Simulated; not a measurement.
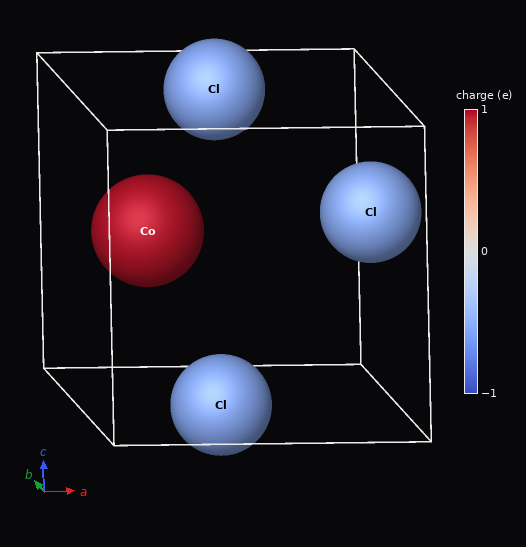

Spheres-only representation of a periodic structure, projected slightly off an axis. The edges of the simulation cell are marked. The atoms of this CoCl2 cell are coloured by their Bader charge.

Computed with an electronic-structure code, DFT, PAW plane waves, r2SCAN. Settings: plane-wave cutoff 500 eV, a 5×5×5 mesh of k-points, Fermi-Dirac smearing of 0.084 eV, no spin polarisation (a spin-restricted run, not always the ground state).

Interpret the colouring.

Most positive: Co; most negative: Cl. Charges: about Co +1.0 e; Cl -0.5 e.

The geometry is that of a made-up disordered cell, without relaxation. A calculation with the program used it as input.

At this level of theory the cell isn't at rest (force components up to 2.5 eV/Å), so its distances can differ from those at equilibrium, the more so the softer the solid.

Timing: the run behind this (3 atoms in its input) needed 47 s on 2 threads (processor not recorded). The command was `dft run input.yaml --threads 2 --pin off --max-ram 2560MiB --backend cpu --events-out ev --progress --plain --runs-dir out`. The program was a development build.
